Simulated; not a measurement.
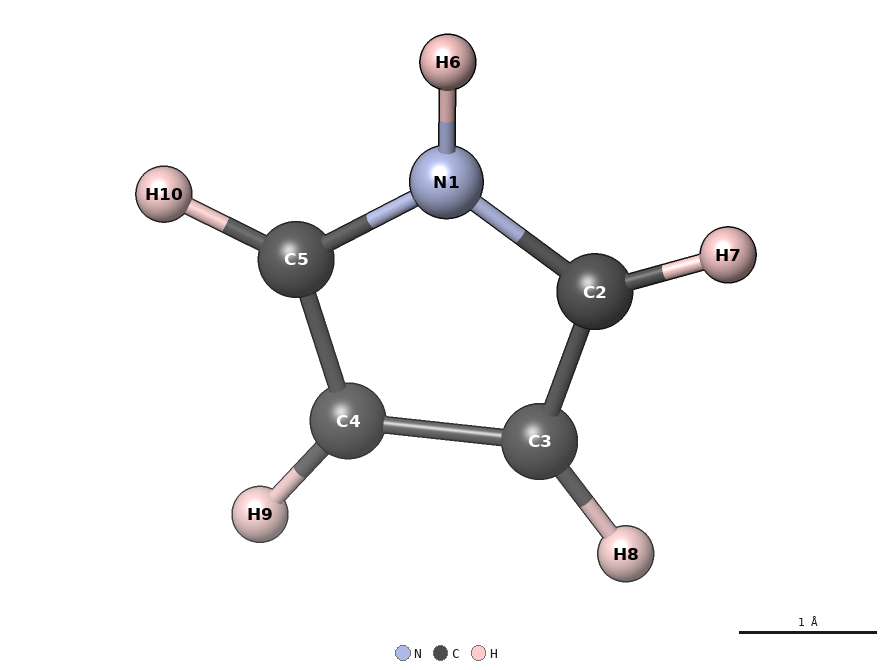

Figure made from data computed with an electronic-structure code.

Orthographic view. Depth is shown by fading: the farther an atom, the more it takes the colour of the background. State: charge +1, doublet. Geometry: a fixed input geometry, not necessarily a minimum.

Write a Z-matrix (Å, degrees) in the order of the atom numbers, with these reference atoms: 2 to 1; 3 to 2, 1; 4 to 3, 2, 1; 5 to 1, 2, 3; 6 to 1, 2, 3; 7 to 2, 1, 6; 8 to 3, 2, 7; 9 to 4, 5, 1; 10 to 5, 1, 6.

```
N  
C    1   1.362
C    2   1.362   1   108.1
C    3   1.428   2   107.1   1     0.1
C    1   1.362   2   109.6   3    -0.1
H    1   0.996   2   125.2   3  -179.3
H    2   1.078   1   121.4   6     0.9
H    3   1.078   2   125.9   7    -0.1
H    4   1.079   5   126.0   1   180.0
H    5   1.078   1   121.4   6    -0.8
```
